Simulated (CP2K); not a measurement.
# Dimethyl ether: bond lengths and angles

Dimethyl ether (C₂H₆O), its geometry optimised with PBE in CP2K. Hydrogen atoms carry no label.

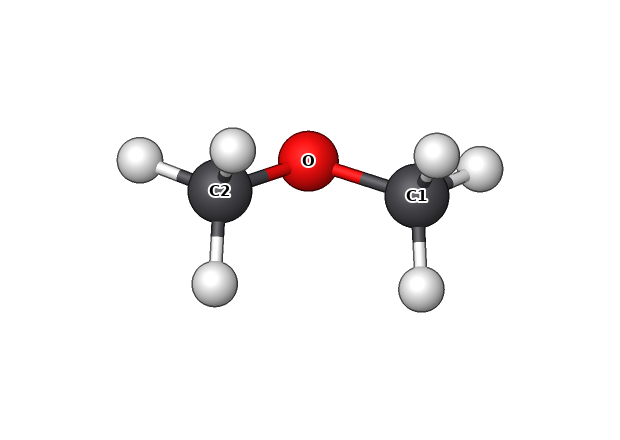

| bond | length (Å) |
| --- | --- |
| C1–O | 1.426 |
| O–C2 | 1.425 |

```
  angle  degrees
C1–O–C2    111.5
```

Measured cost: 3 min on 2 threads of Arm Neoverse V1, shared host (CP2K, relaxation, PBE, C2H6O, 9 atoms, basis TZV2P-MOLOPT).
